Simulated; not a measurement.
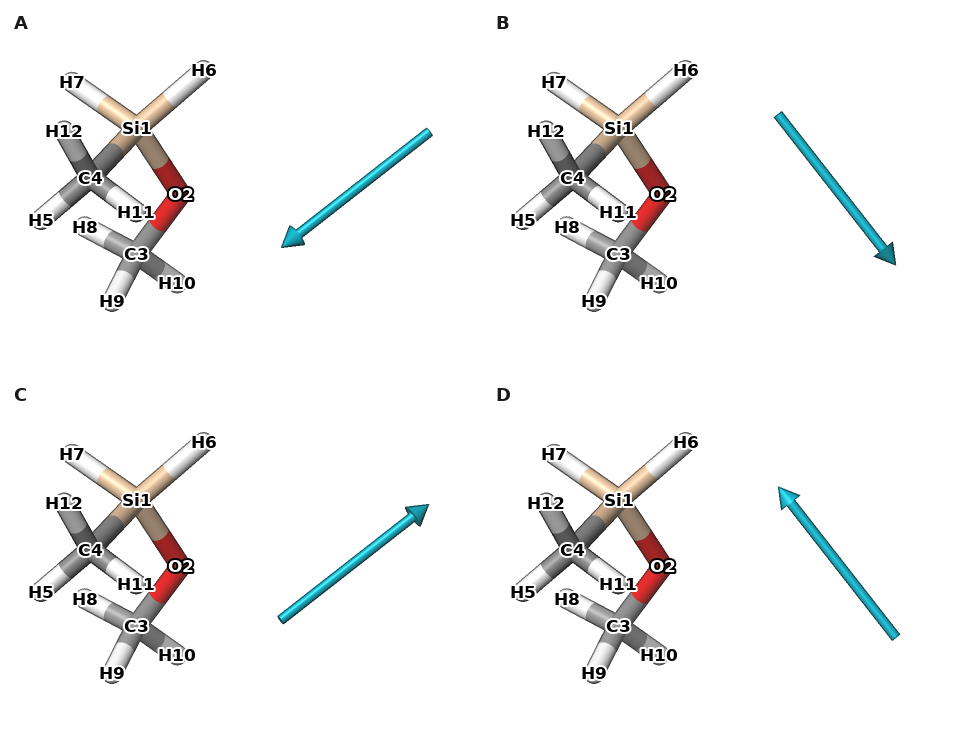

The same molecule four times, each with an arrow. The geometry was computed by an optimisation with PBE0-D4/def2-TZVP. Level of theory: RKS PBE0-D4/def2-TZVP.

**Which arrow points along the dipole moment, from the negative to the positive end?**

A. The dipole moment is 1.46 D; it points from the side of H6 to the side of H5 (the outermost atoms at the two ends).

The PBE0-D4/def2-TZVP run behind this (12 atoms in its input) took 67 s on 4 threads of Arm Neoverse V2. The host was shared, and the program was a development build.
